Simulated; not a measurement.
**Single-point calculation of Be**

The run: single-point calculation of Be (2 atoms in the cell). Method and program: DFT, PBEsol, all-electron LAPW.

The structure was built on a prototype by a generator; it need not be a known phase.

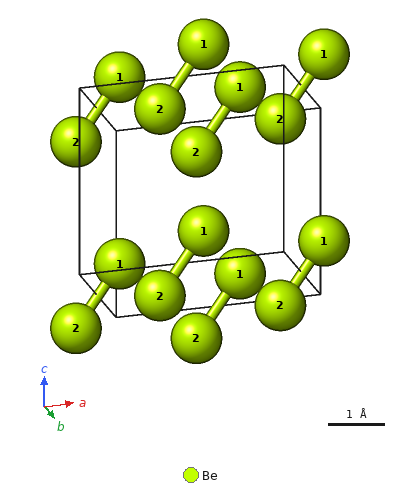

Fig. 1: The input geometry (ball-and-stick view of the cell 2 times as large as that of the calculation, set on its symmetry axes, seen at an oblique angle; atoms are numbered from 1 in the order of the input). An atom can appear more than once, as a periodic image. Near neighbours in the periodic cell (some may lie outside the picture): Be has 1 Be at 1.43 Å.

Input file
```yaml
crystal:
  lattice:
    - [2.2424371395, 0.0, 0.0]
    - [-1.1212185697, 1.9420075292, 0.0]
    - [0.0, 0.0, 3.6327481659]
  atoms:
    - { symbol: Be, position: [0.2133333333, 0.6066666667, 0.16] }
    - { symbol: Be, position: [0.7866666667, 0.3933333333, 0.84] }
  symmetry: { detect: false }
kpoints:
  mp_grid: { grid: [22, 22, 12] }
scf:
  occupations: { method: fermi_dirac, width: 0.05 }
  n_extra_bands: 8
hamiltonian:
  xc: pbesol
  pseudopotentials: { kind: all_electron, lapw: { basis_error: 0.001 } }
output:
  forces: true
  stress: true
  eigenvalues: true
  populations: true
```

Launch command:
```bash
dft run input.yaml --threads 1 --pin off --max-ram 2048MiB --backend cpu --events-out ev --progress --plain --runs-dir out
```

The program's output
```
Be: projections on atomic orbitals take those of the free atom 1s2 2s2, of charge +0.00 (hamiltonian.pseudopotentials.projection_atoms)
LAPW: plane waves up to 11.074 Å⁻¹, error target 1.0e-3 eV per atom; small_component_spin mean_spin; Be in spheres of 0.714 Å, 4 of its electrons in bands, Dirac shells [] (how accurate: hamiltonian.pseudopotentials.lapw.basis_error, Limitations)
scf.n_extra_bands = 8 over 4 filled bands (N_el = 8.0): the run solves 12 bands
Engine: dft, aarch64-unknown-linux-gnu
Pseudopotentials: kind: all_electron
Pseudopotential: Be, LAPW, valence charge 4, lapw/all_electron/scalar/gaussian/Be, Koelling and Harmon's equation, gaussian nucleus
Functional definition: PBEsol
  exchange = pbesol_x
  correlation = pbesol_c
Error: memory limit exceeded: the `scf loop` phase needs 2.65 GiB against the run's memory maximum of 2.00 GiB; largest carriers: full-potential basis 1.60 GiB, full-potential states 0.42 GiB, unmodelled-tail allowance 0.28 GiB, wavefunctions 0.26 GiB, plane-wave basis 0.07 GiB; a smaller basis.ecutwfc or, where none is typed, a larger hamiltonian.pseudopotentials.lapw.basis_error lowers the `full-potential` rows, and so do fewer k-points and bands; a spill directory would not be enough: with 2908 of 2908 wavefunction blocks spilled the largest phase would still need 2.40 GiB
with nothing else changed it takes a maximum of at least 2.66 GiB, with nothing to spare, and 2.92 GiB leaves up to a tenth: --max-ram 2.92GiB where that set the maximum, else more of the term that did, and with no share typed, where 2.92 GiB is over 0.88 of the host's memory or its container's limit, a share of 0.88 or more that holds the maximum too (--max-ram-frac F), where one does; The budget is ten elevenths of this run's memory maximum, which was set by `override`, `--max-ram`. Only more of that lifts it, as far as the next of its terms, where there is one: `probe`, the memory found free on the host or within its container's limit (plus what this process already holds); `hard-limit-fraction`, `--max-ram-frac`'s share of the host's memory or its container's limit, at most the whole. Or run on fewer --threads (every phase holds memory for each worker), or reduce the deck (k-points, bands, cutoff, basis.xc_grid; a resume cannot: its deck is fixed); --dry-run prints the memory plan (there is none under scf.eigensolver.kind: dense, nor of a phonons: deck that is refused for the q-mesh of its integrals; under relax.cell it leaves out what runs after the relaxation; the manual's page Python interface lists what else it leaves out, under The engine at run.memory_plan())
```

What the run reported

```csv
quantity,value
outcome,refused by the program
space group (tolerance 0.01 Å),C2/m (12)
hardware,"1 thread of Arm Neoverse V2, 112 GiB of memory available, shared host"
```

Settings chosen away from the usual ones: kpoints.mp_grid.grid = [22, 22, 12], scf.n_extra_bands = 8, crystal.symmetry = {"detect": false}. The program refused the input: “memory limit exceeded: the `scf loop` phase needs 2.65 GiB against the run's memory maximum of 2.00 GiB; largest carriers: full-potential basis 1.60 GiB, full-potential states 0.42 GiB, unmodelled-tail allowance 0.28 GiB, wavefunctions 0.26 GiB, plane-wave basis 0.07 GiB …”

The run behind this (2 atoms in its input) lasted 0.77 s of wall time on one thread of Arm Neoverse V2. The machine was shared with other jobs. The program was a development build.
